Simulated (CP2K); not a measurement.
**CH5NO (SMILES NCO) at PM6**

What is the vertical electron affinity of CH5NO at PM6? Input form: an ASE script.

The results are computed with CP2K 2026.2.

1 further run of the same task is left out (set aside as unsound or not needed).

### Step 1. The molecule

CH5NO: 8 atoms, total charge 0, spin state singlet. As SMILES, `NCO`. The shape is that of a GFN2-xTB optimisation. This is one conformer, not always the lowest.

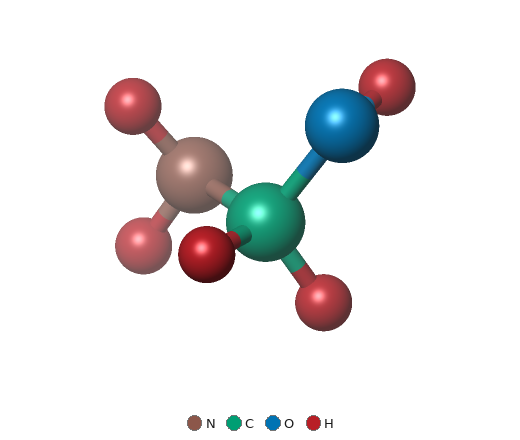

Viewed from a chosen angle; nitrogen brown, carbon teal, oxygen blue, hydrogen red.

### Step 2. Energy and gradient at PM6

The input, molecule.xyz:

```xyz
8

N     -0.614540    -0.125940    -0.771730
C      0.266850     0.333070     0.281910
O      0.647550    -0.739260     1.088370
H     -0.120150    -0.760550    -1.391010
H     -0.958140     0.651270    -1.321710
H     -0.282300     1.090960     0.864650
H      1.210920     0.779250    -0.073110
H     -0.150190    -1.228800     1.322640
```

The input, calc.py:

```python
import numpy as np
from ase.io import read
from ase.calculators.cp2k import CP2K

atoms = read("molecule.xyz")
atoms.set_cell([14.2, 14.3, 14.7])
atoms.center()
cp2k_input = """
&FORCE_EVAL
  METHOD QUICKSTEP
  &DFT
    &QS
      METHOD PM6
      EPS_DEFAULT 1.0E-10
      &SE
        &COULOMB
          CUTOFF [angstrom] 50
          RC_RANGE [angstrom] 0
        &END COULOMB
        &EXCHANGE
          CUTOFF [angstrom] 50
          RC_RANGE [angstrom] 0
        &END EXCHANGE
      &END SE
    &END QS
    ! isolated system
    &POISSON
      PERIODIC NONE
      POISSON_SOLVER ANALYTIC
    &END POISSON
    &SCF
      SCF_GUESS ATOMIC
      EPS_SCF 1.0E-06
      MAX_SCF 100
      &DIAGONALIZATION
        ALGORITHM STANDARD
      &END DIAGONALIZATION
      &MIXING
        METHOD DIRECT_P_MIXING
        ALPHA 0.4
      &END MIXING
    &END SCF
    ! extra output
    &PRINT
      &MOMENTS
        PERIODIC F
        REFERENCE COM
        MAX_MOMENT 1
      &END MOMENTS
      &MO ON
        ENERGIES T
        OCCUPATION_NUMBERS T
        NDIGITS 6
        &EACH
          QS_SCF 0
        &END EACH
        ADD_LAST NUMERIC
      &END MO
      &HIRSHFELD OFF
      &END HIRSHFELD
    &END PRINT
  &END DFT
  &SUBSYS
  &END SUBSYS
&END FORCE_EVAL
"""
calc = CP2K(command="cp2k.psmp -s", label="molecule", inp=cp2k_input, basis_set=None, basis_set_file=None, potential_file=None, pseudo_potential=None, xc=None, cutoff=None, max_scf=None, charge=None, uks=False,
            force_eval_method=None, print_level="LOW", poisson_solver=None, stress_tensor=False)
atoms.calc = calc
print("E / eV:", round(atoms.get_potential_energy(), 6))
forces = atoms.get_forces()
print(np.array2string(forces, precision=5, suppress_small=True))
print("largest force / (eV/A): %.4f" % np.linalg.norm(forces, axis=1).max())
```

Command:

```bash
$ OMP_NUM_THREADS=1 python calc.py
```

The program printed:

```text
E / eV: -661.659157
[[-0.69638 -0.68113 -1.1543 ]
 [ 0.57603  1.77698  0.20604]
 [ 0.44002 -0.57654  0.3845 ]
 [-0.15053 -0.17607 -0.20497]
 [-0.21221  0.00001 -0.18675]
 [-0.09539  0.27018  0.46638]
 [ 0.46912  0.03079  0.07544]
 [-0.33065 -0.64421  0.41366]]
largest force / (eV/A): 1.8793
```

molecule.out (excerpt; [...] marks lines left out):

```text
CP2K| version string:                                       CP2K version 2026.2
[...]
 GLOBAL| Method name                                                        CP2K
[...]
 GLOBAL| Run type                                                   ENERGY_FORCE
[...]
 *** WARNING in qs_kind_types.F:2264 :: Information provided in the input ***
 *** file regarding BASIS for KIND <N> will be ignored!                   ***
 *** WARNING in qs_kind_types.F:2264 :: Information provided in the input ***
 *** file regarding BASIS for KIND <C> will be ignored!                   ***
 *** WARNING in qs_kind_types.F:2264 :: Information provided in the input ***
 *** file regarding BASIS for KIND <O> will be ignored!                   ***
 *** WARNING in qs_kind_types.F:2264 :: Information provided in the input ***
 *** file regarding BASIS for KIND <H> will be ignored!                   ***
[...]
  *** SCF run converged in    16 steps ***
[...]
 SE_DIPOLE| Moment [Debye]          0.27282873      -1.53538001       1.43911905
 SE_DIPOLE| Derivative [a.u.]       0.00000000       0.00000000       0.00000000
 ENERGY| Total FORCE_EVAL ( QS ) energy [hartree]            -24.315527681372139
[...]
```

Wall time 1.3 s (1 thread of Arm Neoverse N1, shared host); peak memory 0.14 GiB.

### Step 3. The doublet anion

molecule.xyz is that of step 2.

The input, job.py:

```python
import numpy as np
from ase.io import read
from ase.calculators.cp2k import CP2K

atoms = read("molecule.xyz")
atoms.set_cell([14.2, 14.3, 14.7])
atoms.center()
template = """
&FORCE_EVAL
 METHOD QS
 &DFT
  CHARGE -1
  MULTIPLICITY 2
  UNRESTRICTED_KOHN_SHAM T
  &QS
   METHOD PM6
   EPS_DEFAULT 1.0E-10
   &SE
    &COULOMB
     CUTOFF [angstrom] 50
     RC_RANGE [angstrom] 0
    &END COULOMB
    &EXCHANGE
     CUTOFF [angstrom] 50
     RC_RANGE [angstrom] 0
    &END EXCHANGE
   &END SE
  &END QS
  &POISSON
   PERIODIC NONE
   POISSON_SOLVER ANALYTIC
  &END POISSON
  &SCF
   SCF_GUESS ATOMIC
   EPS_SCF 1.0E-06
   MAX_SCF 150
   ADDED_MOS 8
   &DIAGONALIZATION
    ALGORITHM STANDARD
   &END DIAGONALIZATION
   &MIXING
    METHOD DIRECT_P_MIXING
    ALPHA 0.4
   &END MIXING
  &END SCF
  &PRINT
   &MOMENTS
    PERIODIC F
    REFERENCE COM
    MAX_MOMENT 1
   &END MOMENTS
   &MO ON
    ENERGIES T
    OCCUPATION_NUMBERS T
    NDIGITS 6
    &EACH
     QS_SCF 0
    &END EACH
    ADD_LAST NUMERIC
   &END MO
   &HIRSHFELD OFF
   &END HIRSHFELD
  &END PRINT
 &END DFT
 &SUBSYS
 &END SUBSYS
&END FORCE_EVAL
"""
calculator = CP2K(command="cp2k.psmp -s", label="calc", inp=template, basis_set=None, basis_set_file=None, potential_file=None, pseudo_potential=None, xc=None, cutoff=None, max_scf=None, charge=None, uks=False,
            force_eval_method=None, print_level="LOW", poisson_solver=None, stress_tensor=False)
atoms.calc = calculator
print("E / eV:", round(atoms.get_potential_energy(), 6))
forces = atoms.get_forces()
print(np.array2string(forces, precision=5, suppress_small=True))
print("largest force / (eV/A): %.4f" % np.linalg.norm(forces, axis=1).max())
```

Command:

```bash
$ OMP_NUM_THREADS=1 python job.py
```

The program printed:

```text
E / eV: -659.34001
[[-1.41458 -0.71504 -1.48888]
 [ 0.08226  5.39706 -2.02676]
 [ 1.23148 -4.01013  2.97307]
 [-0.08179  0.08205 -0.01063]
 [ 0.08468  0.06815 -0.43547]
 [ 0.03374  0.129    0.18838]
 [ 0.04099  0.10184 -0.02248]
 [ 0.02322 -1.05293  0.82277]]
largest force / (eV/A): 5.7657
```

calc.out (excerpt; [...] marks lines left out):

```text
CP2K| version string:                                       CP2K version 2026.2
[...]
 GLOBAL| Method name                                                        CP2K
[...]
 GLOBAL| Run type                                                   ENERGY_FORCE
[...]
 *** WARNING in qs_kind_types.F:2264 :: Information provided in the input ***
 *** file regarding BASIS for KIND <N> will be ignored!                   ***
 *** WARNING in qs_kind_types.F:2264 :: Information provided in the input ***
 *** file regarding BASIS for KIND <C> will be ignored!                   ***
 *** WARNING in qs_kind_types.F:2264 :: Information provided in the input ***
 *** file regarding BASIS for KIND <O> will be ignored!                   ***
 *** WARNING in qs_kind_types.F:2264 :: Information provided in the input ***
 *** file regarding BASIS for KIND <H> will be ignored!                   ***
[...]
 *** WARNING in qs_environment.F:2191 :: More ADDED_MOs requested for beta ***
[... 2 lines left out ...]
 *** WARNING in qs_environment.F:2210 :: More added MOs requested than     ***
[... 2 lines left out ...]
 *** warning.                                                              ***
[...]
  *** SCF run converged in    24 steps ***
[...]
 SE_DIPOLE| Moment [Debye]          0.96676821      -1.35462679       2.82254063
 SE_DIPOLE| Derivative [a.u.]       0.00000000       0.00000000       0.00000000
 ENERGY| Total FORCE_EVAL ( QS ) energy [hartree]            -24.230300572876647
[...]
```

Wall time 1.4 s (1 thread of Arm Neoverse N1, shared host); peak memory 0.14 GiB.

### Step 4. Summary of results

At PM6:

| quantity | value |
| --- | --- |
| singlet CH5NO: total energy | -24.31553 Eh |
| singlet CH5NO: dipole moment | 2.12 D |
| singlet CH5NO: HOMO energy | -10.02 eV |
| singlet CH5NO: heat of formation | -45.1 kcal/mol |
| doublet anion: total energy | -24.23030 Eh |
| doublet anion: HOMO energy (highest over α and β) | 1.90 eV |
| doublet anion: LUMO energy (lowest over α and β) | 10.06 eV |
| doublet anion: heat of formation | 8.4 kcal/mol |
| vertical electron affinity (to the doublet anion) | -2.319 eV |

The anion lies 2.32 eV (53 kcal/mol) above the neutral: the electron isn't bound at this level. The HOMO (doublet anion) lies at positive energy, 1.90 eV: the electron is unbound at this level or held by a compact basis; values depend on the basis.
